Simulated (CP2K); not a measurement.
**GFN1-xTB run of BH2O2F (SMILES OB(O)F)**

What is the vertical ionisation energy of BH2O2F at GFN1-xTB? 

The calculation is run with CP2K 2026.2.

3 further runs of the same task are left out: 3 that didn't finish.

## (1) Starting point

BH2O2F has 6 atoms, charge 0, and is taken as a singlet. SMILES: `OB(O)F`. The coordinates come from a PBE0-D4/def2-TZVP relaxation. This is one conformer, not always the lowest.

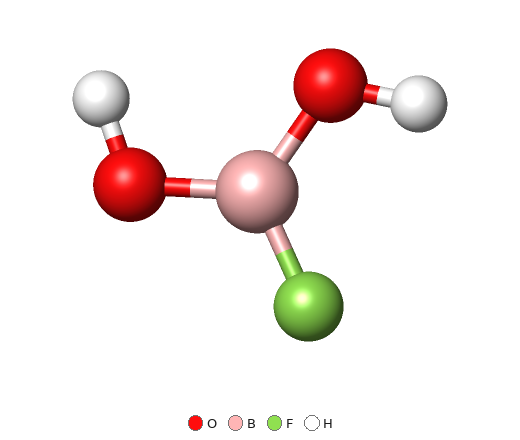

Viewed from a chosen angle; oxygen red, boron pink, fluorine green, hydrogen white.

## (2) The energy at GFN1-xTB

The input, molecule.xyz:

```xyz
6

O     -0.477500     0.971000    -0.208400
B     -0.023800    -0.307500    -0.106500
O      0.989400    -0.635200     0.726100
F     -0.573100    -1.280600    -0.833200
H     -1.198900     1.066100    -0.834300
H      1.326000     0.122200     1.210000
```

The input, run.inp:

```
&GLOBAL
   PROJECT_NAME run
   RUN_TYPE ENERGY
   PRINT_LEVEL MEDIUM
&END GLOBAL

&FORCE_EVAL
   METHOD QS
   &DFT
      CHARGE 0
      MULTIPLICITY 1
      &QS
         METHOD XTB
         EPS_DEFAULT 1.0E-10
         &XTB
            GFN_TYPE 1
            CHECK_ATOMIC_CHARGES F
         &END XTB
      &END QS
      # isolated system
      &POISSON
         PERIODIC NONE
         POISSON_SOLVER ANALYTIC
      &END POISSON
      &SCF
         SCF_GUESS ATOMIC
         EPS_SCF 1.0E-06
         MAX_SCF 80
         ADDED_MOS 8
         &DIAGONALIZATION
            ALGORITHM STANDARD
         &END DIAGONALIZATION
         &MIXING
            METHOD BROYDEN_MIXING
            ALPHA 0.2
            NBUFFER 8
         &END MIXING
         &SMEAR ON
            METHOD FERMI_DIRAC
            ELECTRONIC_TEMPERATURE [K] 300
         &END SMEAR
      &END SCF
      # extra output
      &PRINT
         &MOMENTS
            PERIODIC F
            REFERENCE COM
            MAX_MOMENT 1
         &END MOMENTS
         &MO ON
            ENERGIES T
            OCCUPATION_NUMBERS T
            NDIGITS 6
            &EACH
               QS_SCF 0
            &END EACH
            ADD_LAST NUMERIC
         &END MO
         &HIRSHFELD OFF
         &END HIRSHFELD
      &END PRINT
   &END DFT
   &SUBSYS
      # box in angstrom
      &CELL
         ABC [angstrom] 10.5 10.3 10
         PERIODIC NONE
      &END CELL
      &TOPOLOGY
         COORD_FILE_NAME molecule.xyz
         COORD_FILE_FORMAT XYZ
         &CENTER_COORDINATES
         &END CENTER_COORDINATES
      &END TOPOLOGY
   &END SUBSYS
&END FORCE_EVAL
```

The run is started by

```console
OMP_NUM_THREADS=1 cp2k.psmp run.inp > run.out
```

Log:

```text
CP2K| version string:                                       CP2K version 2026.2
[...]
 GLOBAL| Method name                                                        CP2K
[...]
 GLOBAL| Run type                                                         ENERGY
[...]
                             - Atoms:                                          6
[...]
                             - Spherical basis functions:                     20
[...]
 Number of electrons:                                                         24
[...]
     1 NoMix/Diag. 0.20E+00    0.0     1.03299778       -16.9037632496 -1.69E+01
[...]
    58 Broy./Diag. 0.20E+00    0.0     0.00000029       -17.1690111542  1.94E-07
  *** SCF run converged in    58 steps ***
[...]
  Fermi energy:                                                -0.19270309181421
[...]
 TB_DIPOLE| Moment [Debye]         -0.27480183       1.99223693       0.22943033
 TB_DIPOLE| Derivative [a.u.]       0.00000000       0.00000000       0.00000000
[...]
 ENERGY| Total FORCE_EVAL ( QS ) energy [hartree]            -17.169011154193122
[...]
```

Run time: 0.3 s. Hardware: 1 thread of Arm Neoverse V2, shared host.

## (3) The doublet cation, same level

molecule.xyz is that of step 2.

The input, job.inp:

```
&FORCE_EVAL
  METHOD Quickstep
  &DFT
    CHARGE 1
    MULTIPLICITY 2
    UKS T
    &QS
      METHOD XTB
      EPS_DEFAULT 1.0E-10
      &XTB
        GFN_TYPE 1
        CHECK_ATOMIC_CHARGES F
      &END XTB
    &END QS
    &POISSON
      PERIODIC NONE
      POISSON_SOLVER ANALYTIC
    &END POISSON
    &SCF
      SCF_GUESS ATOMIC
      EPS_SCF 1.0E-06
      MAX_SCF 40
      &OT ON
        MINIMIZER CG
        PRECONDITIONER FULL_SINGLE_INVERSE
      &END OT
      &OUTER_SCF
        EPS_SCF 1.0E-06
        MAX_SCF 10
      &END OUTER_SCF
    &END SCF
    &PRINT
      &MOMENTS
        PERIODIC F
        REFERENCE COM
        MAX_MOMENT 1
      &END MOMENTS
      &MO_CUBES
        NLUMO 3
        NHOMO -1
        WRITE_CUBE F
      &END MO_CUBES
      &HIRSHFELD OFF
      &END HIRSHFELD
    &END PRINT
  &END DFT
  &SUBSYS
    &CELL
      ABC [angstrom] 10.5 10.3 10
      PERIODIC NONE
    &END CELL
    &TOPOLOGY
      COORD_FILE_NAME molecule.xyz
      COORD_FILE_FORMAT XYZ
      &CENTER_COORDINATES
      &END CENTER_COORDINATES
    &END TOPOLOGY
  &END SUBSYS
&END FORCE_EVAL
&GLOBAL
  PROJECT_NAME job
  RUN_TYPE ENERGY
  PRINT_LEVEL MEDIUM
&END GLOBAL
```

The run is started by

```console
OMP_NUM_THREADS=1 cp2k.psmp -i job.inp -o job.out
```

Log:

```text
CP2K| version string:                                       CP2K version 2026.2
[...]
 GLOBAL| Method name                                                        CP2K
[...]
 GLOBAL| Run type                                                         ENERGY
[...]
                             - Atoms:                                          6
[...]
                             - Spherical basis functions:                     20
[...]
 Number of electrons:                                                         12
[...]
     1 OT CG       0.80E-01    0.0     0.11377887       -16.1830215112 -1.62E+01
[...]
    22 OT CG       0.44E+00    0.0     0.00000068       -16.4839413246 -1.28E-10
  *** SCF run converged in    22 steps ***
[...]
 TB_DIPOLE| Moment [Debye]         -0.17166579       2.69072089       0.48931827
 TB_DIPOLE| Derivative [a.u.]       0.00000000       0.00000000       0.00000000
[...]
 ENERGY| Total FORCE_EVAL ( QS ) energy [hartree]            -16.483941324607656
[...]
```

Wall time 1.2 s (1 thread of Arm Neoverse V2, shared host).

## (4) Results

Level: GFN1-xTB.

```
                                                 quantity         value
                             singlet BH2O2F: total energy  -17.16901 Eh
singlet BH2O2F: dipole moment (from atomic charges alone)        2.02 D
                              singlet BH2O2F: HOMO energy     -14.10 eV
                              singlet BH2O2F: LUMO energy      -4.35 eV
                            singlet BH2O2F: HOMO–LUMO gap       9.75 eV
                        singlet BH2O2F: dispersion energy  -2.47 kJ/mol
                             doublet cation: total energy  -16.48394 Eh
       doublet cation: HOMO energy (highest over α and β)     -23.07 eV
                        doublet cation: dispersion energy  -2.47 kJ/mol
       vertical ionisation energy (to the doublet cation)     18.642 eV
```

In words: Removing an electron at fixed nuclei costs 18.64 eV (430 kcal/mol). No empirical shift is applied, and without it xTB methods put this difference several eV too high. The dipole (singlet BH2O2F) comes from point charges on the atoms alone, without atomic dipoles, so it is partial.
